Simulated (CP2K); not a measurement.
**BI3 (boron triiodide) at Pade/SZV-MOLOPT-SR-GTH (core potential)**

Aim: the vertical singlet–triplet gap of BI3 (boron triiodide) at Pade/SZV-MOLOPT-SR-GTH (core potential), from 2 runs. 

The calculation is run with CP2K 2026.2.

4 further runs of the same task are left out: 3 that didn't finish, 1 set aside as unsound or not needed.

### 1 The molecule

The species is BI3 (4 atoms), meant as a singlet with charge 0. As SMILES, `IB(I)I`. The coordinates come from a PBE0-D4/def2-TZVP relaxation.

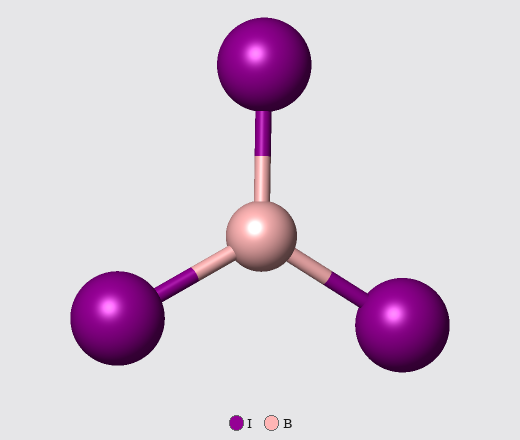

The structure, seen from a chosen angle (iodine purple, boron pink).

### 2 A single-point energy at Pade/SZV-MOLOPT-SR-GTH (core potential)

mol.inp

```
&global
 project mol
 run_type ENERGY
 print_level MEDIUM
&end
&force_eval
 method QUICKSTEP
 &dft
  basis_set_file_name BASIS_MOLOPT
  potential_file_name GTH_POTENTIALS
  charge 0
  multiplicity 1
  &qs
   method GPW
   eps_default 1.0E-10
  &end
  &mgrid
   cutoff 400
   rel_cutoff 50
   ngrids 4
  &end
  &poisson
   periodic NONE
   poisson_solver MULTIPOLE
  &end
  &scf
   scf_guess ATOMIC
   eps_scf 1.0E-06
   max_scf 80
   added_mos 5
   &diagonalization
    algorithm STANDARD
   &end
   &mixing
    method DIRECT_P_MIXING
    alpha 0.4
   &end
  &end
  &xc
   &xc_functional PADE
   &end
  &end
  &print
   &moments
    periodic F
    reference COM
    max_moment 1
   &end
   &mo ON
    energies T
    occupation_numbers T
    ndigits 6
    &each
     qs_scf 0
    &end
    add_last NUMERIC
   &end
   &hirshfeld OFF
   &end
  &end
 &end
 &subsys
  &cell
   abc [angstrom] 10.2 9.3 10.2
   periodic NONE
  &end
  &coord
   UNIT bohr
   I     -2.4727066    -0.5578472     3.0530415
   B      0.0262672    -0.0285349    -0.0096376
   I      3.5466380    -1.9016314    -0.0572587
   I     -0.9949408     2.3740629    -3.0245067
  &end
  &topology
   &center_coordinates
   &end
  &end
  &kind I
   basis_set SZV-MOLOPT-SR-GTH-q7
   potential GTH-PADE-q7
  &end
  &kind B
   basis_set SZV-MOLOPT-SR-GTH-q3
   potential GTH-PADE-q3
  &end
 &end
&end
```

Started as:

```bash
$ OMP_NUM_THREADS=1 cp2k.psmp -i mol.inp > mol.out 2>&1
```

Output:

```text
CP2K| version string:                                       CP2K version 2026.2
[...]
 GLOBAL| Method name                                                        CP2K
[...]
 GLOBAL| Run type                                                         ENERGY
[...]
 *** WARNING in qs_environment.F:2210 :: More added MOs requested than     ***
 *** available. The full set of unoccupied MOs will be used. Use           ***
 *** 'ADDED_MOS -1' to always use all available MOs and to get rid of this ***
[...]
 DFT| Spin restricted Kohn-Sham (RKS) calculation                            RKS
 DFT| Multiplicity                                                             1
[...]
 DFT| Charge                                                                   0
[...]
 FUNCTIONAL| PADE:
 QS| Method:                                                                 GPW
[...]
 QS| Density cutoff [a.u.]:                                                200.0
[...]
 QS| Relative density cutoff [a.u.]:                                        25.0
[...]
                             - Atoms:                                          4
[...]
                             - Spherical basis functions:                     16
[...]
 Number of electrons:                                                         24
[...]
     1 P_Mix/Diag. 0.40E+00    0.3     1.41143842       -37.3526040878 -3.74E+01
[...]
    12 DIIS/Diag.  0.22E-06    0.3     0.00000025       -37.3359229069 -5.25E-12
  *** SCF run converged in    12 steps ***
[...]
  Overlap energy of the core charge distribution:               0.00000028584583
  Self energy of the core charge distribution:                -79.90072445181352
  Core Hamiltonian energy:                                     16.82018382895200
  Hartree energy:                                              33.43556695278385
  Exchange-correlation energy:                                 -7.69094952265391
  Total energy:                                               -37.33592290688575
[...]
                     Mulliken Population Analysis
 #  Atom  Element  Kind  Atomic population                           Net charge
       1     I        1          6.959644                              0.040356
       2     B        2          3.123327                             -0.123327
       3     I        1          6.958122                              0.041878
       4     I        1          6.958908                              0.041092
 # Total charge                             24.000000                 -0.000000
[...]
  Dipole moment [Debye]
    X=  0.1251121E-01 Y= -0.2287439E-02 Z= -0.5677634E-02  Total=      0.0139283
 ENERGY| Total FORCE_EVAL ( QS ) energy [hartree]            -37.335922906885749
[...]
```

Run time: 4.8 s. Hardware: 1 thread of Arm Neoverse V2, shared host; peak memory 0.72 GiB.

### 3 The triplet at the same level

job.inp

```
&GLOBAL
  PROJECT_NAME job
  RUN_TYPE ENERGY
  PRINT_LEVEL MEDIUM
&END GLOBAL
&FORCE_EVAL
  METHOD Quickstep
  &DFT
    BASIS_SET_FILE_NAME BASIS_MOLOPT
    POTENTIAL_FILE_NAME GTH_POTENTIALS
    MULTIPLICITY 3
    LSD T
    &QS
      METHOD GPW
      EPS_DEFAULT 1.0E-10
    &END QS
    # plane-wave cutoff in Ry
    &MGRID
      CUTOFF 400
      REL_CUTOFF 50
      NGRIDS 4
    &END MGRID
    # isolated system
    &POISSON
      PERIODIC NONE
      POISSON_SOLVER MULTIPOLE
    &END POISSON
    &SCF
      SCF_GUESS ATOMIC
      EPS_SCF 1.0E-06
      MAX_SCF 30
      &OT
        MINIMIZER DIIS
        PRECONDITIONER FULL_SINGLE_INVERSE
      &END OT
      &OUTER_SCF
        EPS_SCF 1.0E-06
        MAX_SCF 5
      &END OUTER_SCF
    &END SCF
    # exchange and correlation
    &XC
      &XC_FUNCTIONAL PADE
      &END XC_FUNCTIONAL
    &END XC
    # extra output
    &PRINT
      &MOMENTS
        PERIODIC F
        REFERENCE COM
        MAX_MOMENT 1
      &END MOMENTS
      &MO_CUBES
        NLUMO 5
        NHOMO -1
        WRITE_CUBE F
      &END MO_CUBES
      &HIRSHFELD OFF
      &END HIRSHFELD
    &END PRINT
  &END DFT
  &SUBSYS
    &CELL
      ABC 10.2 9.3 10.2
      PERIODIC NONE
    &END CELL
    &COORD
      I     -1.308500    -0.295200     1.615600
      B      0.013900    -0.015100    -0.005100
      I      1.876800    -1.006300    -0.030300
      I     -0.526500     1.256300    -1.600500
    &END COORD
    &TOPOLOGY
      &CENTER_COORDINATES
      &END CENTER_COORDINATES
    &END TOPOLOGY
    &KIND I
      BASIS_SET SZV-MOLOPT-SR-GTH-q7
      POTENTIAL GTH-PADE-q7
    &END KIND
    &KIND B
      BASIS_SET SZV-MOLOPT-SR-GTH-q3
      POTENTIAL GTH-PADE-q3
    &END KIND
  &END SUBSYS
&END FORCE_EVAL
```

Started as:

```bash
$ OMP_NUM_THREADS=1 cp2k.psmp -i job.inp > job.out 2>&1
```

Output:

```text
CP2K| version string:                                       CP2K version 2026.2
[...]
 GLOBAL| Method name                                                        CP2K
[...]
 GLOBAL| Run type                                                         ENERGY
[...]
 DFT| Spin unrestricted (spin-polarized) Kohn-Sham calculation               UKS
 DFT| Multiplicity                                                             3
[...]
 DFT| Charge                                                                   0
[...]
 FUNCTIONAL| PADE:
 QS| Method:                                                                 GPW
[...]
 QS| Density cutoff [a.u.]:                                                200.0
[...]
 QS| Relative density cutoff [a.u.]:                                        25.0
[...]
                             - Atoms:                                          4
[...]
                             - Spherical basis functions:                     16
[...]
 Number of electrons:                                                         13
[...]
     1 OT DIIS     0.80E-01    0.5     0.09415360       -36.5176306254 -3.65E+01
[...]
    17 OT DIIS     0.80E-01    0.6     0.00000066       -37.2010305045 -2.12E-10
  *** SCF run converged in    17 steps ***
[...]
  Overlap energy of the core charge distribution:               0.00000028584577
  Self energy of the core charge distribution:                -79.90072445181352
  Core Hamiltonian energy:                                     17.08259951014762
  Hartree energy:                                              33.34517173739881
  Exchange-correlation energy:                                 -7.72807758607311
  Total energy:                                               -37.20103050449443
[...]
                     Mulliken Population Analysis
 #  Atom  Element  Kind  Atomic population (alpha,beta) Net charge  Spin moment
       1     I        1         3.631261     3.296471     0.072268     0.334790
       2     B        2         2.106306     1.112396    -0.218703     0.993910
       3     I        1         3.631226     3.295700     0.073074     0.335525
       4     I        1         3.631207     3.295432     0.073360     0.335775
 # Total charge and spin       13.000000    11.000000     0.000000     2.000000
[...]
  Dipole moment [Debye]
    X=  0.4358562E-02 Y=  0.2833031E-02 Z= -0.8339774E-02  Total=      0.0098273
[...]
 HOMO - LUMO gap [eV] :    0.318774
 ENERGY| Total FORCE_EVAL ( QS ) energy [hartree]            -37.201030504494426
[...]
```

Wall time 31 s (1 thread of Arm Neoverse V2, shared host); peak memory 0.79 GiB.

### 4 Results

At Pade/SZV-MOLOPT-SR-GTH (core potential):

| quantity | value |
| --- | --- |
| singlet: total energy | -37.33592 Eh |
| singlet: dipole moment | 0.01 D |
| singlet: HOMO energy | -5.99 eV |
| singlet: LUMO energy | -2.63 eV |
| singlet: HOMO–LUMO gap | 3.36 eV |
| triplet: total energy | -37.20103 Eh |
| triplet: dipole moment | 0.01 D |
| triplet: HOMO energy (highest over α and β) | -1.91 eV |
| triplet: ⟨S²⟩ | 2.005 |
| vertical energy of the triplet above the singlet | 3.671 eV |

At this shape the triplet lies 3.67 eV (85 kcal/mol) above the singlet. In a minimal basis such a difference can be off by several eV, whatever the method.
